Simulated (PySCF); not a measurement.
**Run report: SiP$_{3}$H$_{7}$, geometry relaxation**

The run: geometry relaxation of SiP$_{3}$H$_{7}$, SMILES P[SiH](P)P. Method and program: PBE0-D3(BJ)/def2-SVP geometry optimisation, gas phase (PySCF 2.14.0).

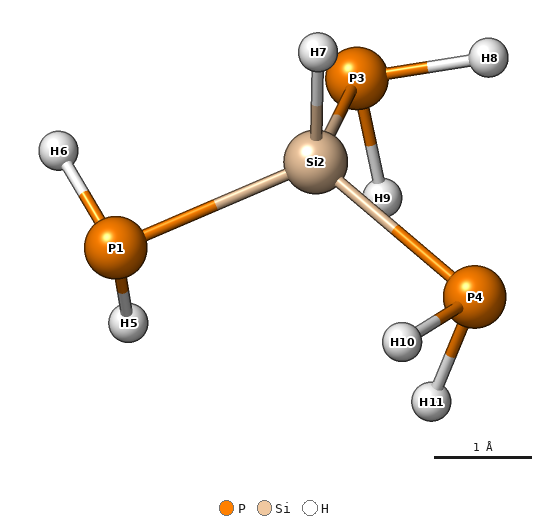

The starting structure (ball-and-stick view, seen at a tilt; atoms are numbered from 1 in the order of the input). Bond lengths as drawn: H–P 1.35 to 1.42 Å, H–Si 1.47 Å and P–Si 2.25 to 2.27 Å.

Input
```
{"job": {"xc": "PBE0", "basis": "def2-SVP", "d3": "d3bj", "grid": 1, "shake": 0.01, "kind": "geom"}, "charge": 0, "multiplicity": 1}
P     -1.686360    -1.248380     0.583800
Si    -0.109810    -0.161770    -0.623500
P      1.965730    -0.892370    -0.139680
P     -0.254280     2.103100    -0.515510
H     -1.099420    -1.026320     1.797520
H     -1.128570    -2.464960     0.435170
H     -0.331730    -0.517700    -2.028890
H      2.629300     0.117460    -0.853940
H      2.088950    -0.172810     1.073470
H     -1.668210     2.093150    -0.624680
H     -0.367480     2.144790     0.880560
```

The first line tells a small driver script what to run in PySCF; the rest is the geometry in Å.

Run on 1 CPU thread, shared host.

Launch command:
```bash
OMP_NUM_THREADS=1 python <driver script> task.json out
```

Log
```
step   0  E = -1316.85079300  max force = 0.036962
step   1  E = -1316.85704732  max force = 0.008771
step   2  E = -1316.85750172  max force = 0.002048
step   3  E = -1316.85753686  max force = 0.000352
step   4  E = -1316.85754554  max force = 0.000777
step   5  E = -1316.85754849  max force = 0.000734
step   6  E = -1316.85754880  max force = 0.000353
optimisation converged
```

Trajectory as extended XYZ (Å, eV, eV/Å), 7 frames, from step=0 to step=6
```
11
Properties=species:S:1:pos:R:3:forces:R:3 step=0 energy=-35833.33526
P    -1.6864   -1.2484    0.5838   -1.5917   1.6369  -1.0514
Si   -0.1098   -0.1618   -0.6235    0.0997   0.2495   0.4536
P     1.9657   -0.8924   -0.1397    0.0133  -0.5560   0.1603
P    -0.2543    2.1031   -0.5155    0.0240  -0.0938  -0.4370
H    -1.0994   -1.0263    1.7975    0.6698   0.3195   1.3304
H    -1.1286   -2.4650    0.4352    0.8777  -1.9007  -0.2880
H    -0.3317   -0.5177   -2.0289   -0.1262  -0.1373  -0.5215
H     2.6293    0.1175   -0.8539    0.2378   0.3746  -0.4150
H     2.0890   -0.1728    1.0735   -0.0952   0.0809   0.3160
H    -1.6682    2.0932   -0.6247   -0.2810   0.0487  -0.2303
H    -0.3675    2.1448    0.8806    0.1717  -0.0225   0.6828
11
Properties=species:S:1:pos:R:3:forces:R:3 step=1 energy=-35833.50545
P    -1.6719   -1.1753    0.4993    0.3717  -0.3661   0.2246
Si   -0.0407   -0.1136   -0.6691   -0.0391  -0.0239  -0.0492
P     2.0286   -0.8414   -0.0867    0.0218   0.1195  -0.0166
P    -0.2564    2.1391   -0.5026   -0.0721  -0.0054   0.1327
H    -1.0433   -0.9247    1.7815   -0.1429  -0.0875  -0.3516
H    -1.0691   -2.4917    0.3432   -0.1943   0.4510   0.0978
H    -0.2407   -0.4619   -2.1149    0.0206   0.0096   0.0822
H     2.7132    0.1918   -0.8099   -0.0449  -0.0661   0.0512
H     2.0449   -0.1136    1.1470   -0.0257  -0.0241  -0.0449
H    -1.6798    2.1099   -0.6713    0.0652   0.0023  -0.0148
H    -0.3488    2.1142    0.9302    0.0395  -0.0093  -0.1114
11
Properties=species:S:1:pos:R:3:forces:R:3 step=2 energy=-35833.51781
P    -1.6677   -1.1831    0.4955    0.0947  -0.1038   0.0397
Si   -0.0429   -0.1163   -0.6726   -0.0276  -0.0048  -0.0243
P     2.0246   -0.8342   -0.0852    0.0050   0.0161   0.0011
P    -0.2535    2.1354   -0.4991    0.0011  -0.0136   0.0176
H    -1.0404   -0.9294    1.7592   -0.0332  -0.0046  -0.0569
H    -1.0651   -2.4796    0.3570   -0.0497   0.1053   0.0165
H    -0.2377   -0.4654   -2.1140    0.0047  -0.0002   0.0014
H     2.7046    0.2008   -0.8012   -0.0002  -0.0003   0.0074
H     2.0227   -0.1071    1.1460   -0.0073  -0.0012   0.0055
H    -1.6739    2.1105   -0.6675    0.0013   0.0093  -0.0013
H    -0.3348    2.1014    0.9287    0.0110  -0.0021  -0.0066
11
Properties=species:S:1:pos:R:3:forces:R:3 step=3 energy=-35833.51877
P    -1.6649   -1.1900    0.4909   -0.0071   0.0016  -0.0155
Si   -0.0447   -0.1197   -0.6792   -0.0181  -0.0011  -0.0144
P     2.0230   -0.8286   -0.0833    0.0071   0.0018   0.0034
P    -0.2518    2.1312   -0.4985    0.0060  -0.0083  -0.0047
H    -1.0437   -0.9256    1.7509    0.0020   0.0125   0.0151
H    -1.0591   -2.4785    0.3629    0.0079  -0.0177  -0.0010
H    -0.2355   -0.4691   -2.1207    0.0022   0.0008  -0.0011
H     2.7019    0.2113   -0.7925    0.0042   0.0062   0.0042
H     2.0082   -0.1044    1.1495   -0.0047  -0.0009   0.0044
H    -1.6726    2.1147   -0.6622   -0.0028   0.0071   0.0046
H    -0.3248    2.0917    0.9291    0.0033  -0.0020   0.0049
11
Properties=species:S:1:pos:R:3:forces:R:3 step=4 energy=-35833.51901
P    -1.6634   -1.1964    0.4848   -0.0320   0.0264  -0.0242
Si   -0.0461   -0.1226   -0.6857   -0.0076  -0.0007  -0.0048
P     2.0222   -0.8236   -0.0816    0.0061  -0.0023   0.0006
P    -0.2509    2.1276   -0.4988    0.0044  -0.0029  -0.0090
H    -1.0487   -0.9193    1.7446    0.0081   0.0113   0.0228
H    -1.0514   -2.4816    0.3670    0.0219  -0.0400  -0.0020
H    -0.2328   -0.4718   -2.1276    0.0012   0.0012  -0.0019
H     2.7008    0.2222   -0.7825    0.0033   0.0062   0.0041
H     1.9948   -0.1035    1.1536   -0.0033  -0.0012   0.0038
H    -1.6725    2.1186   -0.6559   -0.0032   0.0033   0.0055
H    -0.3162    2.0831    0.9289    0.0011  -0.0013   0.0052
11
Properties=species:S:1:pos:R:3:forces:R:3 step=5 energy=-35833.51908
P    -1.6611   -1.2105    0.4682   -0.0377   0.0288  -0.0208
Si   -0.0479   -0.1280   -0.6996    0.0117   0.0006   0.0121
P     2.0215   -0.8129   -0.0778    0.0012  -0.0065  -0.0060
P    -0.2507    2.1206   -0.5003   -0.0024   0.0067  -0.0104
H    -1.0630   -0.9039    1.7297    0.0067   0.0032   0.0134
H    -1.0308   -2.4891    0.3754    0.0228  -0.0323   0.0007
H    -0.2251   -0.4760   -2.1428    0.0004   0.0019  -0.0019
H     2.6991    0.2478   -0.7573   -0.0001   0.0037   0.0040
H     1.9662   -0.1057    1.1639   -0.0003  -0.0022   0.0026
H    -1.6741    2.1244   -0.6405   -0.0015  -0.0042   0.0043
H    -0.2983    2.0661    0.9278   -0.0007   0.0004   0.0022
11
Properties=species:S:1:pos:R:3:forces:R:3 step=6 energy=-35833.51909
P    -1.6609   -1.2168    0.4578   -0.0182   0.0110  -0.0108
Si   -0.0473   -0.1294   -0.7050    0.0156   0.0012   0.0144
P     2.0223   -0.8089   -0.0764   -0.0024  -0.0053  -0.0072
P    -0.2525    2.1187   -0.5014   -0.0052   0.0073  -0.0072
H    -1.0734   -0.8966    1.7216    0.0009  -0.0008   0.0022
H    -1.0190   -2.4920    0.3783    0.0101  -0.0100   0.0015
H    -0.2190   -0.4755   -2.1492    0.0007   0.0018  -0.0013
H     2.6990    0.2606   -0.7431   -0.0011   0.0018   0.0035
H     1.9551   -0.1114    1.1702    0.0006  -0.0025   0.0022
H    -1.6767    2.1232   -0.6330   -0.0004  -0.0057   0.0021
H    -0.2917    2.0610    0.9269   -0.0005   0.0011   0.0006
```

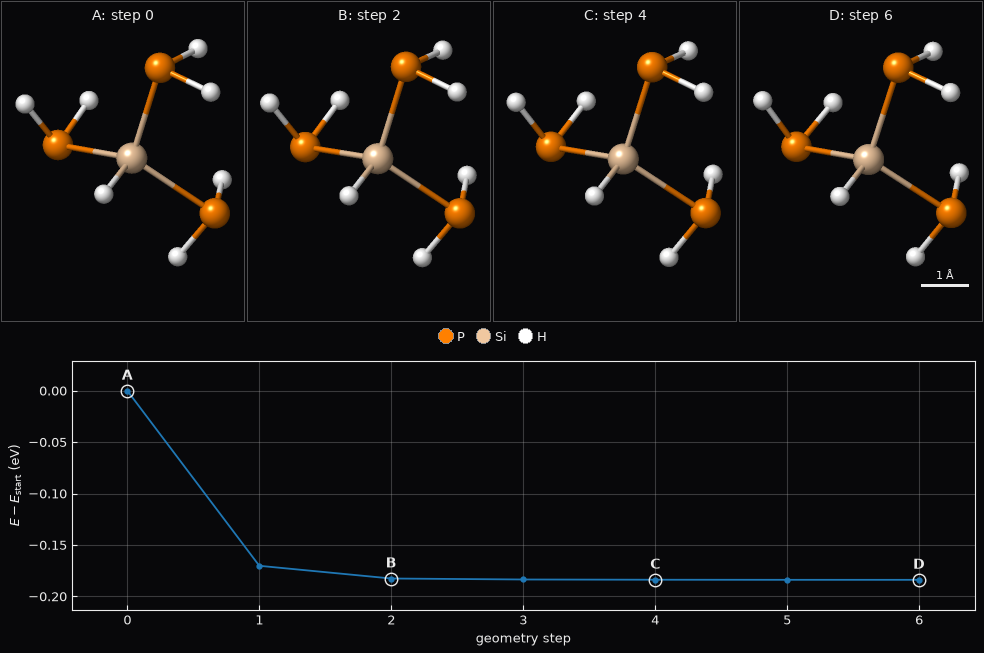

Frames of the relaxation (ball-and-stick view, seen at a tilt) above the curves, on which the letters mark them (steps are counted from 0).

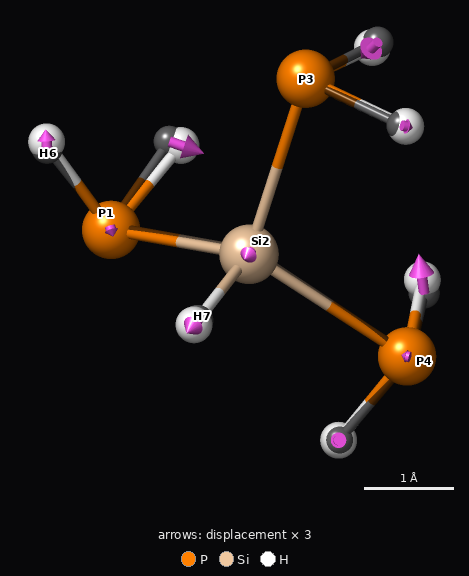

Start (faint) and end (solid) with the displacements as pink arrows, magnified 3 times (ball-and-stick view, seen at a tilt). The two geometries are laid on each other by the best rigid fit. The energy falls by 0.184 eV in 6 geometry steps. The largest force component goes from 1.9 to 0.018 eV/Å. H11 moves most after the best rigid fit: 0.16 Å. Largest moves by element: H 0.16 Å, Si 0.06 Å, P 0.04 Å. Distances before and after: P1–H6 1.347 → 1.430 Å, P1–H5 1.366 → 1.430 Å, Si2–H7 1.467 → 1.495 Å, P3–H8 1.404 → 1.430 Å. Among the angles that change: H10–P4–H11 89.8° → 93.7°, P1–Si2–P4 114.1° → 111.4°, Si2–P1–H5 95.5° → 93.1°. (Atoms are counted from 1 in the order of the input.)

Summary

```tsv
quantity	value
outcome	converged
total energy	−1316.857549 hartree
dipole moment	0.73 D
point group	C3
wall time	31 s
peak memory	0.46 GiB
```

Hardware used: one thread of Arm Neoverse V2. The machine was shared with other jobs.
